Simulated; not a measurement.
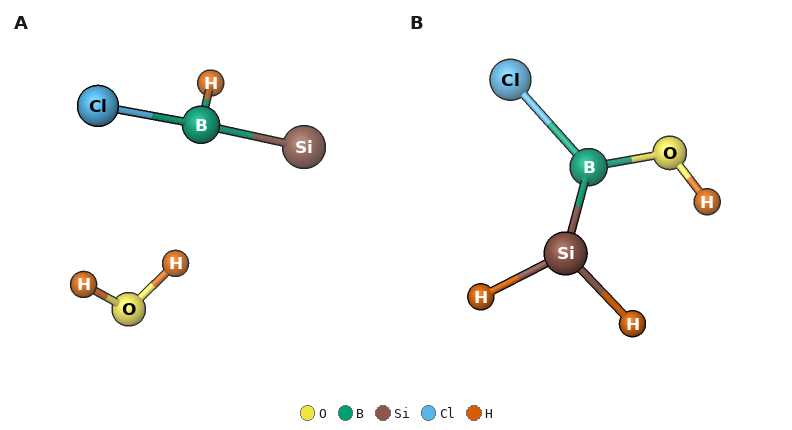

2 stationary structures of one formula. State: charge −1, singlet. Geometries: PBE-D4/def2-SVPD. Electronic energies: PBE-D4/def2-SVPD, without zero-point energy. No frequency run is at hand to confirm each as a minimum. Each is one conformer, not always the lowest.

### Which structure is the most stable?

B is lowest (C1); A lies 206.3 kJ/mol above it (C1).

Time and hardware: of two timed runs behind this, the shorter took 26 s of wall time and the longer 1.9 min, on 2 threads of Intel Xeon Platinum 8259CL. Shared hosts; development build.
